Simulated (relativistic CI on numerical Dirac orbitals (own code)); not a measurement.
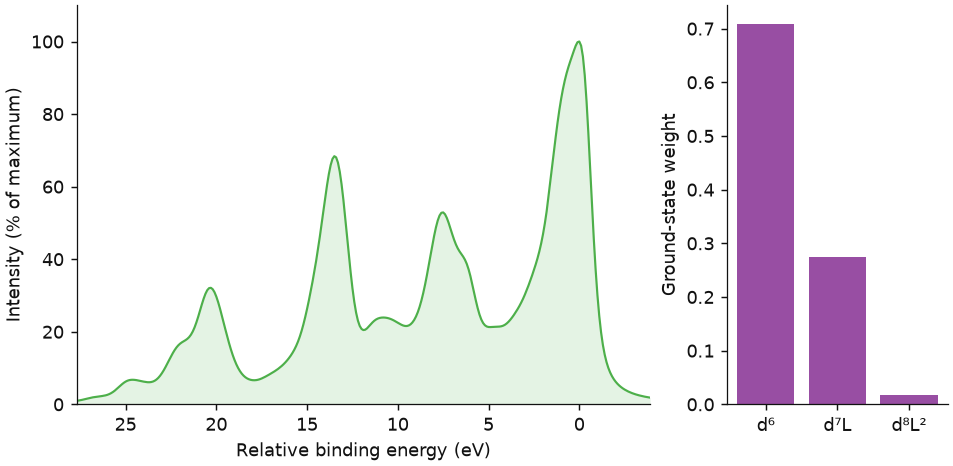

2p photoemission of nominal Fe²⁺ (d⁶) with Δ = 2.7, U_dd = 5.9, U_pd = 7.6, 10Dq = −0.15 (ligand 0), V(eg) = 1.05, V(t2g) = −1.78 eV, final-state hopping scaled by 1. Charge-transfer multiplet model of a cubic metal–ligand cluster, up to 2 ligand holes (L), atomic integrals computed for Dirac–Coulomb–Breit ions and scaled by 0.7, 20 K, Voigt broadening (Lorentzian 0.6 eV, Gaussian 0.8 eV). Energies are counted from the highest peak in the lower part of the range.

**Describe the spectrum and the ground state.**

The main maxima lie at 0.0 eV (100), 7.5 eV (53), 10.8 eV (24), 13.5 eV (68) and 20.3 eV (32), heights in % of the largest. The features below about 12 eV belong to the 2p₃/₂ hole, those above mostly to the 2p₁/₂ hole. The ground state is 71 % d⁶, 28 % d⁷L and 2 % d⁸L², with 6.31 d electrons and S = 2.00.
